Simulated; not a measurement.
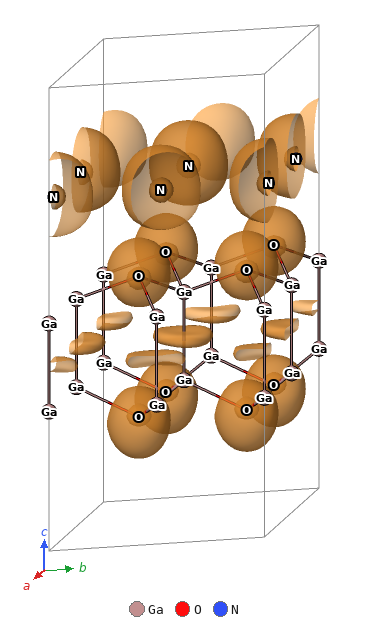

The picture shows: Ga2NO2 (slab). Isosurface of the ELF at 0.65 (orange), seen slightly off an axis. Only the valence region is drawn (cores and ρ < 0.01 e/Å³ removed). Sticks mark near contacts.

A point of a scan over the structure, not its minimum; PAW files of the earlier set (soft_1); spin-polarised.

The calculation used an electronic-structure code, DFT PBE+D3(BJ), scalar-relativistic, plane waves, PAW.

In a PAW calculation such maps are meaningful between the atoms, not at the nuclei.

Identify the bonds, lone pairs and shells in this picture.

Answer. The ELF exceeds this value in one region between bonded Ga–Ga atoms (shared pairs), one region wrapped around N (its valence shell) and two regions wrapped around O (the valence shell of each), counted in one cell of 5 atoms. Counts are for one cell; the picture repeats the cell along the surface. Profiles from the grid: Ga–O (1.93 Å): the ELF peaks at about 0.80 in the valence shell of O, 0.6 Å from its nucleus, and is about 0.35 at the midpoint. Ga–Ga (2.49 Å): the ELF peaks at about 0.75 between the atoms (a shared electron pair).

Does the calculation give a band gap?

Answer. It is gapped, with a Kohn–Sham gap of 1.5 eV on the k-point mesh, an upper bound to the gap of this method.

Cost: a run of the PBE+D3(BJ) relaxation behind this (5 atoms in its input) took 6.5 min of wall time on one thread of Arm Neoverse V1, with a peak memory of 0.58 GiB. Launch command: `dft run input.yaml --threads 1 --pin off --max-ram 3072MiB --backend cpu --events-out ev --progress --plain --runs-dir out`. The host was shared, and the program was a development build.
